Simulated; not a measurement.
# Stack of 1T-ZrS2 under arsenene, shifted by two thirds of the diagonal in a perpendicular field

Wanted: the out-of-plane response of the stack of 1T-ZrS2 under arsenene, shifted by two thirds of the diagonal. A positive field points along +c.

Main program and level: unnamed code; plane-wave DFT, PBE-D3(BJ), built-in PAW, in the first sound run; inputs show where later runs differ.

**1. Starting point**

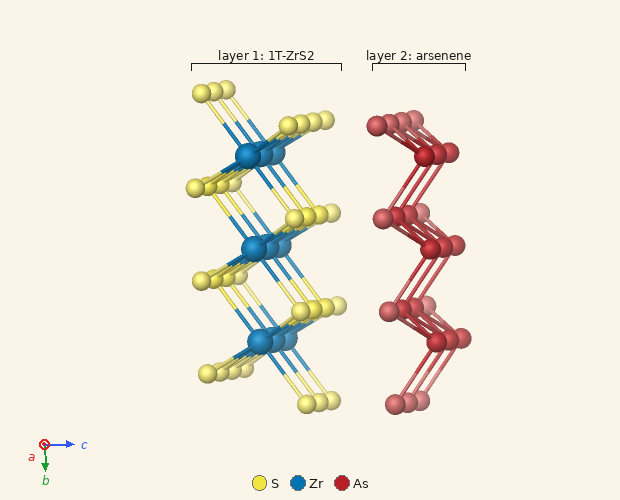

Start, viewed from the side, with the c axis across the page; sulfur yellow, zirconium blue, arsenic red. 2×2×1 cells are drawn. Some periodic images of atoms are drawn too.

The cell holds 5 atoms: 2 S, 1 Zr and 2 As. Its edges and angles: a = 3.645 Å, b = 3.645 Å, c = 25.551 Å, α = 90.0°, β = 90.0°, γ = 120.0°. Regions: layer 1: 1T-ZrS2, 3 atoms (2 S and 1 Zr); layer 2: arsenene, 2 atoms (2 As). Vacuum lies along c.

**2. Relaxing the slab**

The starting cell is a guess, so the in-plane lattice and the atoms are relaxed first, with the slab cut off from its images along the normal. The program lengthens the vector along the normal by itself, so c and the volume that it reports differ from the typed ones.

input.yaml

```yaml
crystal:
  lattice:
    - [3.645, 0.0, 0.0]
    - [-1.8225, 3.1566625968, 0.0]
    - [0.0, 0.0, 25.5508041302]
  atoms:
    - { symbol: S, position: [0.6666666667, 0.3333333333, 0.3522394033] }
    - { symbol: Zr, position: [0.0, 0.0, 0.4138970348] }
    - { symbol: S, position: [0.3333333333, 0.6666666667, 0.4755546662] }
    - { symbol: As, position: [0.3333333333, 0.6666666667, 0.5929678007] }
    - { symbol: As, position: [0.0, 0.0, 0.6477605967] }
  periodic: [true, true, false]
kpoints:
  mp_grid: { grid: [12, 12, 1] }
hamiltonian:
  xc: pbe
  dispersion: d3bj
scf:
  occupations: { method: fermi_dirac, width: 0.05 }
  convergence: { dr2_threshold: 1.0e-09 }
relax:
  f_tol: 0.004
  max_steps: 90
  cell: {}
output:
  write_potential: true
  write_density: true
  volumetric_format: npy
```

Run with:

```bash
dft run input.yaml --threads 4 --pin off --max-ram 6144MiB --backend cpu --events-out ev --progress --plain --runs-dir out
```

Numbers of over 12 decimals in the logs are rounded to 6 here.

Log:

```text
Warning: crystal.periodic: the lattice vector that does not repeat stood 0.000° off the slab's normal, 25.551 Å along it as the deck builds it. The run solves the slab on a vector along the normal, 38.902 Å long, with every atom where it was (on the deck's vector they left 18.00 Å outside them, and the widest stretch free of ions among them is 3.00 Å). A fractional position that the run reports is one of the run's ce [...]
Warning: relax.cell: scf.convergence.dr2_threshold = 1e-9 eV is looser than the 1.62321469416e-10 eV advised for a relaxation that steers and ends on the stress (1e-10 eV for each atom of the cell: 5, times the square of relax.cell.stress_2d_tol = 0.05 N/m over 17.6 Å (the atoms' height at the walk's start and 5 Å past either face), 2.849e-2 GPa, over a crystal's default 0.05). What an SCF threshold leaves in a stress goes as its square root, and in the free energy as the threshold itself, and one threshold admits the most on a small cell: [figures from the program's tests cut] Set scf.convergence.dr2_threshold to 1.62321469416e-10 eV or tighter. [rest of the remark cut]
crystal.periodic: the lattice vector that does not repeat stood 0.000° off the slab's normal, 25.551 Å along it as the deck builds it. The run solves the slab on a vector along the normal, 38.902 Å long, with every atom where it was (on the deck's vector they left 18.00 Å outside them, and the widest stretch free of ions among them is 3.00 Å). A fractional position that the run reports is one of the run's cell, which [...]
Engine: dft, aarch64-unknown-linux-gnu
Pseudopotentials: kind: paw
Pseudopotential: S, paw, valence charge 6, recommended cutoff 420 eV (normal), S.paw
Pseudopotential: Zr, paw, valence charge 12, recommended cutoff 420 eV (normal), Zr.paw
Pseudopotential: As, paw, valence charge 15, recommended cutoff 420 eV (normal), As.paw
Functional definition: PBE
  parameter kappa = 0.804
  parameter beta = 0.066725
  exchange = pbe_x(kappa = kappa, mu = beta*pi^2/3)
  correlation = pbe_c(beta = beta)
Crystal: 5 atoms, lattice volume = 447.603 Å³
Basis set: ecut = 420 eV, 8639 PW (Γ), exchange–correlation on 50×50×540 points (8 copies of the dense FFT grid, shifted against one another)
Bands: 33, of which v1, the nominal top of the filled ones, is band 27 counted from 1 (26 counted from 0)
Symmetry: 6 space group operations
Space group: P3m1 (ITA 156), of the structure as read, at distance tolerance 7.6e-5 Å
k-points: 19 of 144 (time reversal used)
Non-local potential: S, projectors of the file, l = 0: 2, l = 1: 2, l = 2: 2
Non-local potential: Zr, projectors of the file, l = 0: 3, l = 1: 2, l = 2: 2, l = 3: 2
Non-local potential: As, projectors of the file, l = 0: 2, l = 1: 2, l = 2: 3, l = 3: 1
PAW form: soft (Blöchl's): semilocal exchange-correlation on the pseudo side does not see the compensation charge
PAW one-centre angular grid: S, 110 points (default); XC on 64 Gauss nodes
PAW one-centre angular grid: Zr, 590 points (default); XC on 64 Gauss nodes
PAW one-centre angular grid: As, 590 points (default); XC on 64 Gauss nodes
Initial density: superposition of atomic densities (neutral atoms: chi_scale 0, normalization atom), corrected by the library's trained network
Initial wavefunctions: pseudopotential atomic-orbital guess
Functional: x = pbe(κ = 0.804, μ = 0.219515), c = pbe(β = 0.066725)
SCF iter   1: F=—  HF=-15706.042025 eV  |F-HF|=—  |Δ(HF+E_count)|=         —  Δρ=1.22e-3  dr2=1.05e-1  ethr=1.77e-3  ⟨swp⟩=13.3  Hψ=3961  notcnv=0
preconditioner: auto → Resta (q_TF=auto, 1.918 Å⁻¹)  ε∞=2.3  [insulator: Δε(μ)=0.522 eV  Ē_g=7.740 eV  σ=0.050 eV  W_gap=0.99  n_scr=22 (ndim 8)  ℏωp=8.9 eV  f_vac=0.712  D(μ)=0.03/eV (n_scr^D=0)  ε∞_Penn≈2.3  vacuum switching on, ρ_ref=4.3e-3 e/Å³]
SCF iter   2: F=—  HF=-15706.053752 eV  |F-HF|=—  |Δ(HF+E_count)|=   1.17e-2  Δρ=2.36e-3  dr2=5.61e-1  ethr=1.95e-4  ⟨swp⟩=3.6  Hψ=1169  notcnv=0  defer=14  recentre
preconditioner: auto → LDOS  [metal: Δε(μ)=0.066 eV  Ē_g=7.727 eV  σ=0.050 eV  W_gap=0.30  n_scr=22 (ndim 8)  ℏωp=8.9 eV  f_vac=0.712  D(μ)=1.30/eV (n_scr^D=8)  β→1.0]
SCF iter   3: F=—  HF=-15706.034015 eV  |F-HF|=—  |Δ(HF+E_count)|=   1.97e-2  Δρ=8.44e-4  dr2=5.66e-2  ethr=1.95e-4  ⟨swp⟩=3.4  Hψ=1338  notcnv=0  defer=16
SCF iter   4: F=—  HF=-15706.028073 eV  |F-HF|=—  |Δ(HF+E_count)|=   5.94e-3  Δρ=3.62e-4  dr2=2.83e-3  ethr=1.05e-4  ⟨swp⟩=2.6  Hψ=987  notcnv=0  defer=15
SCF iter   5: F=—  HF=-15706.027990 eV  |F-HF|=—  |Δ(HF+E_count)|=   8.37e-5  Δρ=1.53e-4  dr2=1.20e-3  ethr=5.25e-6  ⟨swp⟩=3.1  Hψ=1071  notcnv=0  defer=15
SCF iter   6: F=—  HF=-15706.027900 eV  |F-HF|=—  |Δ(HF+E_count)|=   8.95e-5  Δρ=5.93e-5  dr2=1.88e-4  ethr=2.22e-6  ⟨swp⟩=2.0  Hψ=720  notcnv=0  defer=15
SCF iter   7: F=—  HF=-15706.027892 eV  |F-HF|=—  |Δ(HF+E_count)|=   7.57e-6  Δρ=1.81e-5  dr2=6.11e-6  ethr=3.48e-7  ⟨swp⟩=2.4  Hψ=847  notcnv=0  defer=15
SCF iter   8: F=—  HF=-15706.027847 eV  |F-HF|=—  |Δ(HF+E_count)|=   4.54e-5  Δρ=8.36e-6  dr2=3.53e-6  ethr=1.13e-8  ⟨swp⟩=3.2  Hψ=1070  notcnv=0  defer=15
SCF iter   9: F=—  HF=-15706.027873 eV  |F-HF|=—  |Δ(HF+E_count)|=   2.60e-5  Δρ=4.80e-6  dr2=1.36e-6  ethr=6.55e-9  ⟨swp⟩=1.6  Hψ=646  notcnv=0  defer=15
SCF iter  10: F=—  HF=-15706.027873 eV  |F-HF|=—  |Δ(HF+E_count)|=   2.74e-9  Δρ=2.12e-6  dr2=1.84e-7  ethr=2.53e-9  ⟨swp⟩=2.3  Hψ=797  notcnv=0  defer=15
SCF iter  11: F=—  HF=-15706.027873 eV  |F-HF|=—  |Δ(HF+E_count)|=   9.97e-9  Δρ=7.79e-7  dr2=4.72e-9  ethr=3.41e-10  ⟨swp⟩=2.1  Hψ=851  notcnv=0  defer=15
SCF iter  12: F=—  HF=-15706.027873 eV  |F-HF|=—  |Δ(HF+E_count)|=   4.40e-9  Δρ=4.10e-7  dr2=4.32e-9  ethr=1.85e-12  ⟨swp⟩=11.9  Hψ=4948  notcnv=0
SCF iter  13: F=-15706.027873 eV  HF=-15706.027873 eV  |F-HF|=2.51e-10  |Δ(HF+E_count)|=  2.15e-10  Δρ=1.19e-7  dr2=1.29e-10  ethr=1.85e-12  ⟨swp⟩=8.4  Hψ=4259  notcnv=0
SCF 1 converged in 13 iterations: F = -15706.027873 eV  dr2 = 1.29e-10
  greatest PAW one-centre occupation: 0.999 electrons in one spin orbital (limit 2), on the As atom at site 4 (counted from 0), in its partial waves of l = 2
relax step   1: F+E_penalty+E_count = -15706.02787303 eV  Δ(F+E_penalty+E_count) = +0.000e0 eV  max|allowed force component| = 1.460e0 eV/Å  Δτ_max = 0.0000 Å  P = -3.981 N/m  Ω = 447.603 Å³  fix = [c, alpha, beta]  reactions: c -0.000 N/m  (13 SCF iters, accepted)
Crystal: 5 atoms, lattice volume = 444.201 Å³
Basis set: ecut = 420 eV, 8567 PW (Γ), exchange–correlation on 50×50×540 points (8 copies of the dense FFT grid, shifted against one another)
Initial density: handed on by an earlier stage of this run
[...]
SCF iter   4: F=—  HF=-15706.235588 eV  |F-HF|=—  |Δ(HF+E_count)|=   6.73e-4  Δρ=1.22e-3  dr2=1.98e-2  ethr=6.50e-5  ⟨swp⟩=2.8  Hψ=1051  notcnv=0  defer=16
SCF iter   5: F=—  HF=-15706.233777 eV  |F-HF|=—  |Δ(HF+E_count)|=   1.81e-3  Δρ=3.69e-4  dr2=1.01e-3  ethr=3.67e-5  ⟨swp⟩=2.8  Hψ=928  notcnv=0  defer=16
SCF iter   6: F=—  HF=-15706.233687 eV  |F-HF|=—  |Δ(HF+E_count)|=   8.98e-5  Δρ=1.59e-4  dr2=1.56e-4  ethr=1.87e-6  ⟨swp⟩=3.0  Hψ=1069  notcnv=0  defer=16
SCF iter   7: F=—  HF=-15706.233722 eV  |F-HF|=—  |Δ(HF+E_count)|=   3.54e-5  Δρ=5.20e-5  dr2=9.75e-6  ethr=2.89e-7  ⟨swp⟩=3.1  Hψ=1175  notcnv=0  defer=16
SCF iter   8: F=—  HF=-15706.233743 eV  |F-HF|=—  |Δ(HF+E_count)|=   2.00e-5  Δρ=1.27e-5  dr2=9.51e-7  ethr=1.81e-8  ⟨swp⟩=3.3  Hψ=1323  notcnv=0  defer=16
SCF iter   9: F=—  HF=-15706.233765 eV  |F-HF|=—  |Δ(HF+E_count)|=   2.22e-5  Δρ=4.84e-6  dr2=1.11e-7  ethr=1.76e-9  ⟨swp⟩=2.9  Hψ=1141  notcnv=0  defer=17
SCF iter  10: F=—  HF=-15706.233765 eV  |F-HF|=—  |Δ(HF+E_count)|=   2.00e-7  Δρ=8.46e-7  dr2=5.36e-9  ethr=2.05e-10  ⟨swp⟩=3.5  Hψ=1371  notcnv=0  defer=17
SCF iter  11: F=-15706.233765 eV  HF=-15706.233765 eV  |F-HF|=3.02e-10  |Δ(HF+E_count)|=   6.58e-9  Δρ=3.22e-7  dr2=9.34e-10  ethr=1.85e-12  ⟨swp⟩=12.1  Hψ=4772  notcnv=0
SCF 3 converged in 11 iterations: F = -15706.233765 eV  dr2 = 9.34e-10
  greatest PAW one-centre occupation: 0.999 electrons in one spin orbital (limit 2), on the As atom at site 3 (counted from 0), in its partial waves of l = 2
relax step   3: F+E_penalty+E_count = -15706.23376490 eV  Δ(F+E_penalty+E_count) = -6.187e-2 eV  max|allowed force component| = 1.054e-1 eV/Å  Δτ_max = 0.1914 Å  P = -0.821 N/m  Ω = 442.987 Å³  energy of the carried Pulay correction = +1.258e-4 eV  fix = [c, alpha, beta]  reactions: c -0.000 N/m  (11 SCF iters, accepted)
[...]
relax step   4: F+E_penalty+E_count = -15706.23592914 eV  Δ(F+E_penalty+E_count) = -2.164e-3 eV  max|allowed force component| = 3.717e-2 eV/Å  Δτ_max = 0.0054 Å  P = -0.229 N/m  Ω = 440.980 Å³  energy of the carried Pulay correction = +1.809e-4 eV  fix = [c, alpha, beta]  reactions: c -0.000 N/m  (10 SCF iters, accepted)
[...]
relax step   5: F+E_penalty+E_count = -15706.23623322 eV  Δ(F+E_penalty+E_count) = -3.041e-4 eV  max|allowed force component| = 3.311e-3 eV/Å  Δτ_max = 0.0125 Å  P = +0.008 N/m  Ω = 439.721 Å³  energy of the carried Pulay correction = +2.156e-4 eV  fix = [c, alpha, beta]  reactions: c +0.000 N/m  (10 SCF iters, accepted)
[...]
relax step   6: F+E_penalty+E_count = -15706.23625065 eV  Δ(F+E_penalty+E_count) = -1.743e-5 eV  max|allowed force component| = 4.260e-3 eV/Å  Δτ_max = 0.0066 Å  P = +0.006 N/m  Ω = 439.771 Å³  energy of the carried Pulay correction = +2.143e-4 eV  fix = [c, alpha, beta]  reactions: c +0.000 N/m  (9 SCF iters, accepted)
[...]
relax step   7: F+E_penalty+E_count = -15706.23625194 eV  Δ(F+E_penalty+E_count) = -1.290e-6 eV  max|allowed force component| = 1.143e-3 eV/Å  Δτ_max = 0.0007 Å  P = -0.001 N/m  Ω = 439.765 Å³  energy of the carried Pulay correction = +2.144e-4 eV  fix = [c, alpha, beta]  reactions: c -0.000 N/m  (7 SCF iters, accepted)
Initial wavefunctions: pseudopotential atomic-orbital guess (no wavefunctions were taken with the density)
iter 1 solved again at ethr=5.83e-8 eV; its pass at ethr=3.10e-3 eV (dr2=3.15e-5 eV) is discarded
SCF iter   1: F=—  HF=-15706.236006 eV  |F-HF|=—  |Δ(HF+E_count)|=         —  Δρ=7.00e-6  dr2=3.49e-8  ethr=5.83e-8  ⟨swp⟩=6.1  Hψ=6734  notcnv=0
SCF iter   2: F=—  HF=-15706.236037 eV  |F-HF|=—  |Δ(HF+E_count)|=   3.08e-5  Δρ=3.82e-6  dr2=1.40e-8  ethr=6.47e-11  ⟨swp⟩=4.7  Hψ=1905  notcnv=0
SCF iter   3: F=—  HF=-15706.236037 eV  |F-HF|=—  |Δ(HF+E_count)|=   1.89e-8  Δρ=1.32e-6  dr2=5.71e-9  ethr=2.59e-11  ⟨swp⟩=3.0  Hψ=1232  notcnv=0
SCF iter   4: F=—  HF=-15706.236037 eV  |F-HF|=—  |Δ(HF+E_count)|=   2.17e-9  Δρ=5.69e-7  dr2=7.74e-9  ethr=1.06e-11  ⟨swp⟩=2.6  Hψ=967  notcnv=0
SCF iter   5: F=-15706.236037 eV  HF=-15706.236037 eV  |F-HF|=1.46e-10  |Δ(HF+E_count)|=  6.04e-10  Δρ=1.89e-7  dr2=4.27e-10  ethr=1.85e-12  ⟨swp⟩=12.9  Hψ=5261  notcnv=0
SCF 8 converged in 5 iterations: F = -15706.236037 eV  dr2 = 4.27e-10
relax step   8: F+E_penalty+E_count = -15706.23603654 eV  Δ(F+E_penalty+E_count) = +2.154e-4 eV  max|allowed force component| = 1.132e-3 eV/Å  Δτ_max = 0.0000 Å  P = -0.001 N/m  Ω = 439.765 Å³  fix = [c, alpha, beta]  reactions: c -0.000 N/m  stress off target by 1.27e-3 N/m on what of the cell is left free  SCF on the basis re-selected at this cell (its energy is not comparable with the rows above)  (5 SCF iters)
basis re-selected at this cell: Δ(F+E_penalty+E_count) = +2.154e-4 eV, ΔP = -0.000 N/m vs the last step (what re-selecting the basis moved, of the pressure what is left beyond the Pulay correction that the steps carried, after the strain that the cell walked since its last selection, with what the two solves' SCF thresholds leave and, on support functions, any second-order correction that the steps lacked; it is no m [...]
SCF converged after 5 iterations
Free energy (F): -15706.236037 eV
Harris-Foulkes:  -15706.236037 eV  (|F-HF|=1.46e-10)
Internal energy: -15706.235521 eV  (E = F + TS)
E sigma→0 (E₀):  -15706.235779 eV
Entropy (-TS):   -0.000515 eV (-0.103 meV/atom)
Fermi energy:    -5.394237 eV
--- Per-component energies (eV) ---
  E_band       = -1401.902509
  E_kinetic    = 751.742301
  E_local      = -153572.966694  (includes V_loc(G=0)·N_el)
  E_nonlocal   = -1206.823833
  E_hartree    = 76386.964453
  E_xc         = -514.908617
  E_vxc        = -524.687515  (∫ρ·V_xc dr)
  E_paw        = -7822.951853  (= ΣΔE_a)
  E_vpaw       = 376.904650  (= ΣTr[D̂ρ^β])
  E_aug_tail   = 0.000040  (compensation charges beyond the density's cutoff)
  E_ewald      = 70274.084861
  E_disp       = -1.376179  (pairwise vdW)
  E_smearing   = -0.000515  (= −TS)
  E_closure    = -0.000000  (closes the sum)
  Σ components = -15706.236037   (vs F -15706.236037, Δ=0.00e0)
--- Forces (eV/Å), atoms counted from 1 ---
  atom   1  S      0.00000000    -0.00000000     0.00009017
  atom   2  Zr     0.00000000    -0.00000000    -0.00025469
  atom   3  S      0.00000000     0.00000000     0.00019076
  atom   4  As     0.00000000    -0.00000000     0.00110462
  atom   5  As     0.00000000     0.00000000    -0.00113229
  max |Σ_I F_I| component: 1.44e-6 eV/Å
--- 2D stress c σ (N/m, compression-positive) ---
       -0.001271      -0.000000      -0.000000
       -0.000000      -0.001271      -0.000000
       -0.000000      -0.000000      -0.000000
  P = ½ c Tr σ = -0.0013 N/m
--- Band table (eV; the first three rows and the last of 19) ---
  k-point 0: bands = [... 23 lower, -6.1730, -5.8301, -5.6378, -5.6378, -4.4716, -4.4716, -3.7896, -3.4198, ... 2 higher]
  k-point 1: bands = [... 23 lower, -6.4991, -6.3823, -5.8414, -5.7782, -4.4099, -4.2168, -3.5423, -2.9569, ... 2 higher]
  k-point 2: bands = [... 23 lower, -6.8963, -6.7554, -6.2933, -5.7183, -4.5005, -3.7230, -3.4006, -3.1611, ... 2 higher]
  k-point 18: bands = [... 23 lower, -8.0641, -7.8721, -7.5493, -7.3064, -3.6431, -3.6058, -3.0268, -2.9858, ... 2 higher]
  the weakly bound empty levels are not read free of the cell's end (no_gap_told)
--- Relaxed structure (7 steps of the walk, 7 accepted, 1 SCFs on fresh bases) ---
  F+E_penalty+E_count = -15706.23603654 eV   max|allowed force component| = 1.132e-3 eV/Å   (the final SCF, on the basis selected at the relaxed cell)
  cell:  # Å, volume = 439.7649 Å³
    - [3.612943, 0.0, 0]
    - [-1.806472, 3.128901, 0]
    - [0, 0, 38.901608]
  atoms:
    - { symbol: S, position: [0.666667, 0.333333, 0.230446] }
    - { symbol: Zr, position: [-2.027013189173195e-17, -2.3684757860264018e-17, 0.268389] }
    - { symbol: S, position: [0.333333, 0.666667, 0.306281] }
    - { symbol: As, position: [0.333333, 0.666667, 0.394858] }
    - { symbol: As, position: [-6.8400454554660316e-18, -2.3684757860264055e-17, 0.430493] }
```

Run time: 62 s. Hardware: 4 threads of Arm Neoverse V2, shared host; peak memory 0.85 GiB; 4 min of CPU time.

Relaxation path:

```csv
step,energy less that of the first step (eV),largest force component (eV/Å),volume (Å³)
1,0.0000,1.4601,447.60
2,-0.1440,0.7503,444.20
3,-0.2059,0.1054,442.99
4,-0.2081,0.0372,440.98
5,-0.2084,0.0033,439.72
6,-0.2084,0.0043,439.77
7,-0.2084,0.0011,439.76
8*,-0.2082,0.0011,439.76
```

Relaxation steps marked * repeat the geometry before them on a plane-wave basis chosen anew for their cell, so energy and pressure can jump there.

The run keeps the 6 symmetry operations that it works with, so distortions that break them were not tested.

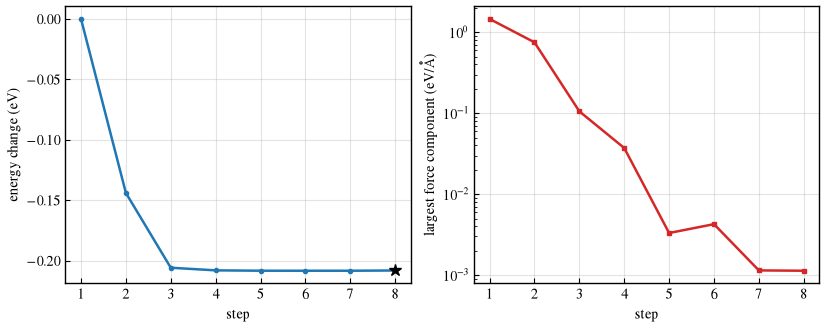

Energy and largest force along the relaxation. Stars mark steps on a basis chosen anew.

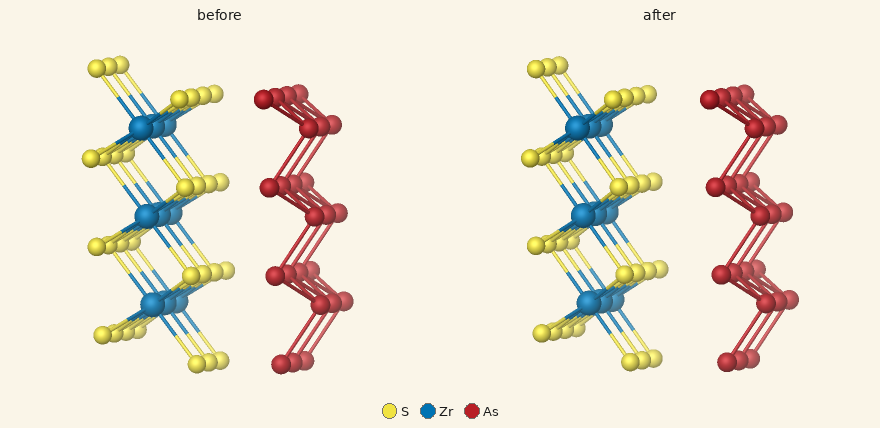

The structure before and after the relaxation, drawn at the same scale.

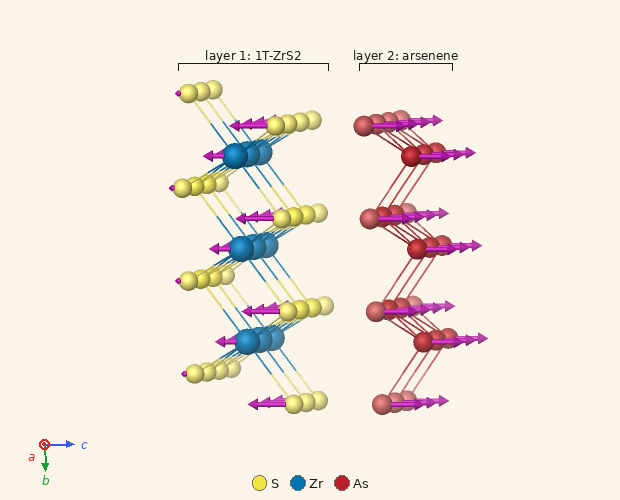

Displacements in the relaxation, exaggerated, measured against the changing cell; the longest in the cell stands for 0.24 Å. 2×2×1 cells are drawn. Some periodic images of atoms are drawn too.

```csv
cell as run,before,after,change
a (Å),3.645,3.613,-0.9 %
b (Å),3.645,3.613,-0.9 %
```

The atoms that moved most (Å, along periodic axes as changes of fractional coordinates times the final cell, across vacuum about the mean position):

```csv
atom,dx,dy,dz,length
S3,0.000,0.000,-0.236,0.236
As4,0.000,0.000,0.210,0.210
As5,0.000,0.000,0.196,0.196
Zr2,0.000,0.000,-0.135,0.135
S1,0.000,0.000,-0.035,0.035
```

Final coordinates:

```xyz
5
Lattice="3.6129 0.0000 0.0000 -1.8065 3.1289 0.0000 0.0000 0.0000 38.9016" Properties=species:S:1:pos:R:3
S     1.8065    1.0430    8.9647
Zr    0.0000    0.0000   10.4408
S     0.0000    2.0859   11.9148
As    0.0000    2.0859   15.3606
As    0.0000    0.0000   16.7469
```

Numbers from this step:

| Quantity | Value |
| --- | --- |
| energy at zero smearing | -15706.2358 eV |

The lattice constant a goes from 3.645 to 3.613 Å.

(Continued in part 2 of 3.)

[Logs are printed without paths, hosts, clocks, repeated set-up lines and the standing remarks that a program may print on its own settings, such as how far it seeks lower states.]

[Hosts, paths, dates, database ids (printed as entryN), source tags and the programs' standing remarks are cut or masked in the printed files.]

[Maps of the electrostatic potential energy from the program leave out the sawtooth potential of an applied field or a dipole correction, so their vacuum need not be flat; planar profiles and work functions include it.]
